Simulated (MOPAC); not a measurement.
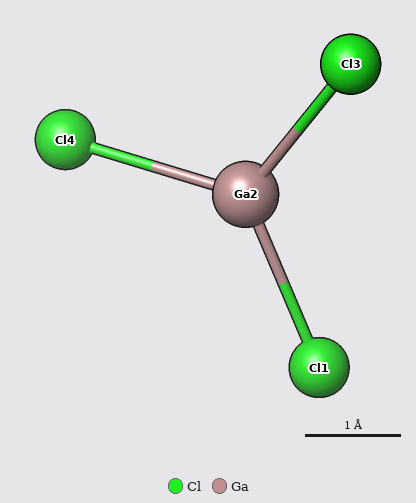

Fig. 1: The structure as given in the input (ball-and-stick view, seen at a tilt; atoms are numbered from 1 in the order of the input). Sticks mark near contacts. Bond lengths as drawn: Cl–Ga 2.03 to 2.11 Å.

Geometry relaxation of GaCl₃ (part 1 of 2)

System: GaCl₃, SMILES [Cl][Ga]([Cl])[Cl].
Method: PM6, closed shell, COSMO solvent dmso (MOPAC 23.2.5).

The atoms were displaced at random from an optimised geometry.

### The input (input.mop)
```
PM6 GNORM=0.01 CYCLES=300 PRECISE CHARGE=0 EPS=46.8 AUX(PRECISION=6) T=10M THREADS=1
Cl3Ga optimise
[Cl][Ga]([Cl])[Cl]
Cl     0.830958 +1     0.319169 +1     1.839104 +1
Ga     0.034474 +1    -0.016480 +1     0.007673 +1
Cl    -0.122020 +1    -1.963650 +1    -0.720802 +1
Cl    -0.712371 +1     1.576700 +1    -1.165861 +1
```

Command:
```bash
mopac input.mop
```

### Output
```
MOPAC v23.2.5
PM6 CALCULATION RESULTS

 *  PM6        - The PM6 Hamiltonian to be used
 *
 *
 *
 *                 CHARGE ON SYSTEM = 0
 *
 *
 *
 *  EPS=46.8   - USE COSMO IMPLICIT SOLVATION MODEL
 *  PRECISE    - TIGHTER CRITERIA TO BE USED
 *  THREADS=1  - MULTI-THREADING NOT USED
 *  CYCLES=    - DO A MAXIMUM OF 300 STEPS
 *  GNORM      - EXIT WHEN GRADIENT NORM DROPS BELOW 0.010
 *  AUX        - OUTPUT AUXILIARY INFORMATION
PM6 GNORM=0.01 CYCLES=300 PRECISE CHARGE=0 EPS=46.8 AUX(PRECISION=6) T=10M THREADS=1
 Cl3Ga optimise
 [Cl][Ga]([Cl])[Cl]
   ATOM   CHEMICAL          X               Y               Z
  NUMBER   SYMBOL      (ANGSTROMS)     (ANGSTROMS)     (ANGSTROMS)

     1      Cl          0.83095800  *   0.31916900  *   1.83910400  *
     2      Ga          0.03447400  *  -0.01648000  *   0.00767300  *
     3      Cl         -0.12202000  *  -1.96365000  *  -0.72080200  *
     4      Cl         -0.71237100  *   1.57670000  *  -1.16586100  *

          CARTESIAN COORDINATES

    NO.       ATOM           X           Y           Z

     1        Cl          0.8310      0.3192      1.8391
     2        Ga          0.0345     -0.0165      0.0077
     3        Cl         -0.1220     -1.9637     -0.7208
     4        Cl         -0.7124      1.5767     -1.1659

           Empirical Formula: Cl3 Ga  =     4 atoms

      MOLECULAR POINT GROUP   :   Cs

      RHF CALCULATION, NO. OF DOUBLY OCCUPIED LEVELS = 12

          Geometry optimization using EF

          DIAGONAL MATRIX USED AS START HESSIAN
```

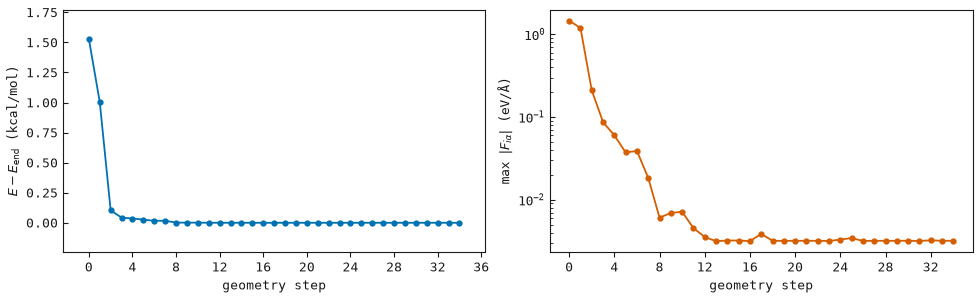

Fig. 2: Progress of the relaxation, step by step (steps are counted from 0).

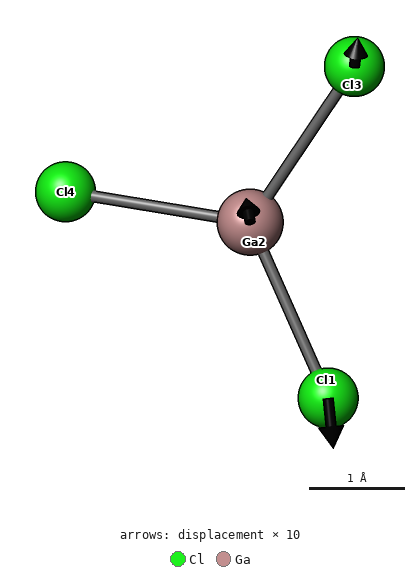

Fig. 3: The starting structure with the displacements as black arrows, magnified 10 times (ball-and-stick view, seen at a tilt). The two geometries are laid on each other by the best rigid fit. The atom that moves furthest after the best rigid fit is Cl1 (0.054 Å). Largest moves by element: Cl 0.054 Å, Ga 0.031 Å. Among the contacts that change: Cl1–Ga2 2.025 → 2.103 Å, Ga2–Cl3 2.085 → 2.103 Å, Ga2–Cl4 2.115 → 2.104 Å. The energy falls by 1.53 kcal/mol in 34 geometry steps. Largest force component: 1.5 eV/Å at the start, 0.0032 eV/Å at the end. (Atoms are counted from 1 in the order of the input.)

```
 CYCLE:     1 TIME:   0.016 TIME LEFT: 10.00M  GRAD.:    51.460 HEAT: -104.8863
 CYCLE:     2 TIME:   0.020 TIME LEFT: 10.00M  GRAD.:    38.284 HEAT: -105.4113
 CYCLE:     3 TIME:   0.008 TIME LEFT: 10.00M  GRAD.:     7.966 HEAT: -106.3126
 CYCLE:     4 TIME:   0.008 TIME LEFT: 10.00M  GRAD.:     3.167 HEAT: -106.3718
 CYCLE:     5 TIME:   0.012 TIME LEFT: 10.00M  GRAD.:     2.012 HEAT: -106.3796
 CYCLE:     6 TIME:   0.008 TIME LEFT: 10.00M  GRAD.:     1.747 HEAT: -106.3887
 CYCLE:     7 TIME:   0.008 TIME LEFT: 10.00M  GRAD.:     1.573 HEAT: -106.3988
 CYCLE:     8 TIME:   0.008 TIME LEFT: 10.00M  GRAD.:     0.548 HEAT: -106.3981
 CYCLE:     9 TIME:   0.008 TIME LEFT: 10.00M  GRAD.:     0.257 HEAT: -106.4137
 CYCLE:    10 TIME:   0.008 TIME LEFT: 10.00M  GRAD.:     0.274 HEAT: -106.4139
 CYCLE:    11 TIME:   0.008 TIME LEFT: 10.00M  GRAD.:     0.320 HEAT: -106.4138
 CYCLE:    12 TIME:   0.012 TIME LEFT: 10.00M  GRAD.:     0.194 HEAT: -106.4150
 CYCLE:    13 TIME:   0.008 TIME LEFT: 10.00M  GRAD.:     0.119 HEAT: -106.4150
 CYCLE:    14 TIME:   0.004 TIME LEFT: 10.00M  GRAD.:     0.110 HEAT: -106.4150
 CYCLE:    15 TIME:   0.012 TIME LEFT: 10.00M  GRAD.:     0.110 HEAT: -106.4150
 CYCLE:    16 TIME:   0.008 TIME LEFT: 10.00M  GRAD.:     0.110 HEAT: -106.4151
 CYCLE:    17 TIME:   0.008 TIME LEFT: 10.00M  GRAD.:     0.112 HEAT: -106.4151
 CYCLE:    18 TIME:   0.008 TIME LEFT: 10.00M  GRAD.:     0.150 HEAT: -106.4153
 CYCLE:    19 TIME:   0.008 TIME LEFT: 10.00M  GRAD.:     0.109 HEAT: -106.4151
 CYCLE:    20 TIME:   0.008 TIME LEFT: 10.00M  GRAD.:     0.109 HEAT: -106.4151
 CYCLE:    21 TIME:   0.008 TIME LEFT: 10.00M  GRAD.:     0.109 HEAT: -106.4151
 CYCLE:    22 TIME:   0.008 TIME LEFT: 10.00M  GRAD.:     0.109 HEAT: -106.4151
 CYCLE:    23 TIME:   0.008 TIME LEFT: 10.00M  GRAD.:     0.109 HEAT: -106.4151
 CYCLE:    24 TIME:   0.008 TIME LEFT: 10.00M  GRAD.:     0.109 HEAT: -106.4151
 CYCLE:    25 TIME:   0.012 TIME LEFT: 10.00M  GRAD.:     0.109 HEAT: -106.4151
 CYCLE:    26 TIME:   0.008 TIME LEFT: 10.00M  GRAD.:     0.141 HEAT: -106.4150
 CYCLE:    27 TIME:   0.008 TIME LEFT: 10.00M  GRAD.:     0.109 HEAT: -106.4151
 CYCLE:    28 TIME:   0.008 TIME LEFT: 10.00M  GRAD.:     0.109 HEAT: -106.4151
 CYCLE:    29 TIME:   0.008 TIME LEFT: 10.00M  GRAD.:     0.109 HEAT: -106.4151
 CYCLE:    30 TIME:   0.008 TIME LEFT: 10.00M  GRAD.:     0.109 HEAT: -106.4151
 CYCLE:    31 TIME:   0.008 TIME LEFT: 10.00M  GRAD.:     0.109 HEAT: -106.4151
 CYCLE:    32 TIME:   0.008 TIME LEFT: 10.00M  GRAD.:     0.109 HEAT: -106.4151
 CYCLE:    33 TIME:   0.008 TIME LEFT: 10.00M  GRAD.:     0.118 HEAT: -106.4149
 CYCLE:    34 TIME:   0.008 TIME LEFT: 10.00M  GRAD.:     0.109 HEAT: -106.4151
 CYCLE:    35 TIME:   0.008 TIME LEFT:  9.99M  GRAD.:     0.109 HEAT: -106.4151

 HEAT OF FORMATION IS ESSENTIALLY STATIONARY

 -------------------------------------------------------------------------------
 PM6 GNORM=0.01 CYCLES=300 PRECISE CHARGE=0 EPS=46.8 AUX(PRECISION=6) T=10M THREADS=1
 Cl3Ga optimise
 [Cl][Ga]([Cl])[Cl]

     GEOMETRY OPTIMISED USING EIGENVECTOR FOLLOWING (EF).
     SCF FIELD WAS ACHIEVED

                              PM6 CALCULATION

          FINAL HEAT OF FORMATION =       -106.41511 KCAL/MOL =    -445.24082 KJ/MOL
          VAN DER WAALS AREA      =        130.54 SQUARE ANGSTROMS

          DIELECTRIC ENERGY       =         -0.11873 EV
          COSMO AREA              =        130.54 SQUARE ANGSTROMS
          COSMO VOLUME            =        118.03 CUBIC ANGSTROMS

          GRADIENT NORM           =          0.10869          =       0.05435 PER ATOM
          IONIZATION POTENTIAL    =         11.752739 EV
          HOMO LUMO ENERGIES (EV) =        -11.753 -2.076
          NO. OF FILLED LEVELS    =         12
          MOLECULAR WEIGHT        =        176.0940         POINT GROUP:  D3h

          MOLECULAR DIMENSIONS (Angstroms)

            Atom       Atom       Distance
           Cl     3   Cl     1     3.64520
           Cl     4   Cl     3     3.15225
           Ga     2   Cl     1     0.00113

          SCF CALCULATIONS        =         38

          WALL-CLOCK TIME         =      0.312 SECONDS
          COMPUTATION TIME        =      0.310 SECONDS

   ATOM   CHEMICAL          X               Y               Z
  NUMBER   SYMBOL      (ANGSTROMS)     (ANGSTROMS)     (ANGSTROMS)

     1      Cl          0.85689778  *   0.34402264  *   1.88309802  *
     2      Ga          0.01021618  *  -0.02121401  *  -0.00664312  *
     3      Cl         -0.12173217  *  -1.98628882  *  -0.74358042  *
     4      Cl         -0.70457733  *   1.58112457  *  -1.16699843  *

                             CARTESIAN COORDINATES

   1   Cl        0.856897783     0.344022636     1.883098016
   2   Ga        0.010216181    -0.021214008    -0.006643119
   3   Cl       -0.121732172    -1.986288822    -0.743580416
   4   Cl       -0.704577332     1.581124572    -1.166998427

           Empirical Formula: Cl3 Ga  =     4 atoms

      MOLECULAR POINT GROUP   :   D3h

                  EIGENVALUES
 -26.76879 -26.34287 -26.34220 -19.10044 -14.88773 -14.87943 -13.01538 -11.79749
 -11.79268 -11.79017 -11.75359 -11.75274  -2.07637  -0.78114   0.62567   0.63031
  86.71333  86.93096  87.09331  87.10471  87.62063  87.62747  87.74615  87.76258
  87.80641  88.14288  88.14521  88.34342  88.36073  88.36724  88.45583

              NET ATOMIC CHARGES AND DIPOLE CONTRIBUTIONS

  ATOM NO.   TYPE          CHARGE      No. of ELECS.   s-Pop       p-Pop       d-Pop
    1         Cl          -0.097947        7.0979     1.99320     5.10234     0.00240
    2         Ga           0.296136        2.7039     1.17617     1.52769
    3         Cl          -0.098458        7.0985     1.99320     5.10286     0.00240
    4         Cl          -0.099731        7.0997     1.99320     5.10413     0.00240
 DIPOLE           X         Y         Z       TOTAL
 POINT-CHG.     0.006    -0.010     0.015     0.019
 HYBRID        -0.002     0.001     0.001     0.002
 SUM            0.005    -0.009     0.017     0.020

          ATOMIC ORBITAL ELECTRON POPULATIONS

     Atom    s        px        py        pz      x^2-y^2     xz        z^2       yz        xy
    1 Cl   1.99320   1.80106   1.93765   1.36364   0.00008   0.00079   0.00097   0.00047   0.00010
    2 Ga   1.17617   0.33757   0.62495   0.56517
    3 Cl   1.99320   1.91618   1.32499   1.86169   0.00104   0.00005   0.00030   0.00078   0.00023
    4 Cl   1.99320   1.83532   1.53865   1.73016   0.00048   0.00029   0.00026   0.00094   0.00043

 *                    *
 * JOB ENDED NORMALLY *
 *                    *

 TOTAL JOB TIME:             0.32 SECONDS

 == MOPAC DONE ==
```

### Trajectory as extended XYZ (Å, eV, eV/Å), 35 frames, from step=0 to step=34
```
4
Properties=species:S:1:pos:R:3:forces:R:3 step=0 energy=-4.54830
Cl    0.8310    0.3192    1.8391    0.6606   0.3146   1.4668
Ga    0.0345   -0.0165    0.0077   -0.6557   0.1727  -1.2623
Cl   -0.1220   -1.9636   -0.7208   -0.0403  -0.4273  -0.2241
Cl   -0.7124    1.5767   -1.1659    0.0354  -0.0599   0.0196
4
Properties=species:S:1:pos:R:3:forces:R:3 step=1 energy=-4.57107
Cl    0.8536    0.3310    1.9100   -0.2729  -0.1033  -0.7483
Ga    0.0237   -0.0117   -0.0522    0.4296  -0.0387   1.1935
Cl   -0.1273   -1.9788   -0.7186    0.0148  -0.3433  -0.1270
Cl   -0.7146    1.5733   -1.1550   -0.1715   0.4853  -0.3182
4
Properties=species:S:1:pos:R:3:forces:R:3 step=2 energy=-4.61015
Cl    0.8542    0.3320    1.8958   -0.0452  -0.0052  -0.1665
Ga    0.0264   -0.0110   -0.0148   -0.0682  -0.0857   0.0200
Cl   -0.1275   -1.9932   -0.7364    0.0329   0.2100   0.0563
Cl   -0.7188    1.5857   -1.1754    0.0805  -0.1191   0.0902
4
Properties=species:S:1:pos:R:3:forces:R:3 step=3 energy=-4.61272
Cl    0.8501    0.3313    1.8852    0.0441   0.0339   0.0435
Ga    0.0254   -0.0144   -0.0142   -0.0866   0.0290  -0.0207
Cl   -0.1258   -1.9834   -0.7321    0.0106  -0.0419  -0.0390
Cl   -0.7151    1.5813   -1.1699    0.0319  -0.0211   0.0162
4
Properties=species:S:1:pos:R:3:forces:R:3 step=4 energy=-4.61306
Cl    0.8512    0.3328    1.8864    0.0283   0.0233   0.0107
Ga    0.0239   -0.0136   -0.0138   -0.0599  -0.0399   0.0084
Cl   -0.1258   -1.9850   -0.7343    0.0145   0.0099  -0.0155
Cl   -0.7140    1.5803   -1.1695    0.0171   0.0067  -0.0036
4
Properties=species:S:1:pos:R:3:forces:R:3 step=5 energy=-4.61345
Cl    0.8537    0.3362    1.8879    0.0025   0.0089  -0.0373
Ga    0.0205   -0.0154   -0.0119   -0.0324  -0.0308   0.0359
Cl   -0.1255   -1.9855   -0.7380    0.0135   0.0222  -0.0030
Cl   -0.7121    1.5799   -1.1700    0.0164  -0.0004   0.0044
4
Properties=species:S:1:pos:R:3:forces:R:3 step=6 energy=-4.61389
Cl    0.8567    0.3419    1.8870   -0.0068  -0.0018  -0.0357
Ga    0.0144   -0.0184   -0.0071   -0.0031  -0.0389   0.0241
Cl   -0.1244   -1.9852   -0.7442    0.0082   0.0296   0.0127
Cl   -0.7077    1.5781   -1.1696    0.0017   0.0111  -0.0011
4
Properties=species:S:1:pos:R:3:forces:R:3 step=7 energy=-4.61386
Cl    0.8576    0.3441    1.8857   -0.0033  -0.0021  -0.0183
Ga    0.0119   -0.0205   -0.0051   -0.0002  -0.0063   0.0080
Cl   -0.1236   -1.9842   -0.7461    0.0036   0.0029   0.0067
Cl   -0.7058    1.5779   -1.1692   -0.0001   0.0055   0.0036
4
Properties=species:S:1:pos:R:3:forces:R:3 step=8 energy=-4.61453
Cl    0.8575    0.3443    1.8848    0.0028   0.0004  -0.0027
Ga    0.0115   -0.0208   -0.0048   -0.0030  -0.0007  -0.0024
Cl   -0.1233   -1.9841   -0.7460    0.0023  -0.0058   0.0030
Cl   -0.7053    1.5781   -1.1688   -0.0020   0.0061   0.0021
```
